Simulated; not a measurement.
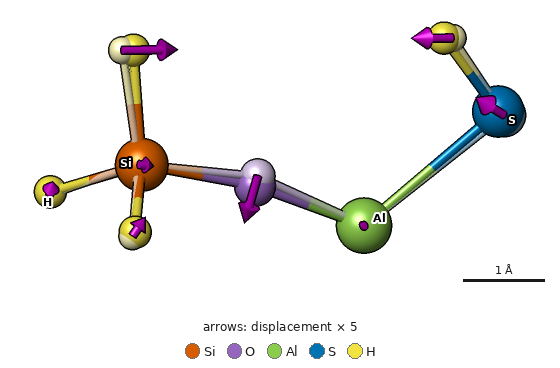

This is a relaxation of AlSiH4SO (multiplicity 2). The starting structure is drawn faded, the final one solid; purple arrows show the displacements, 5 times their true length. The two geometries are superimposed by the best rigid fit.

Style: ball-and-stick. Shown at a tilt.

The start comes from PBE-D4/def2-SVP.

All numbers below come from UKS PBE0-D4/def2-TZVP. (force threshold 0.005 eV/Å; at most 150 steps)

> Describe the change and its energy.

The energy falls by 5.71 kJ/mol in 12 accepted moves (13 points after the start). The largest force component goes from 0.73 to 0.0015 eV/Å. The line search rejected the trial step at point 4 of the run, counted from 0. The largest move after the best rigid fit is that of an H atom, 0.16 Å. Largest moves by element: H 0.16 Å, O 0.13 Å, S 0.11 Å, Si 0.05 Å, Al 0.02 Å. Some distances before and after: O–Si 1.667 → 1.627 Å, Al–O 1.721 → 1.685 Å, Al–S 2.225 → 2.204 Å, H–S 1.366 → 1.347 Å. Among the angles between lasting bonds that change: Si–O–Al 162.8° → 171.2°. The run took 37 s on 4 threads of Intel Xeon Platinum 8488C, with other jobs on the host.
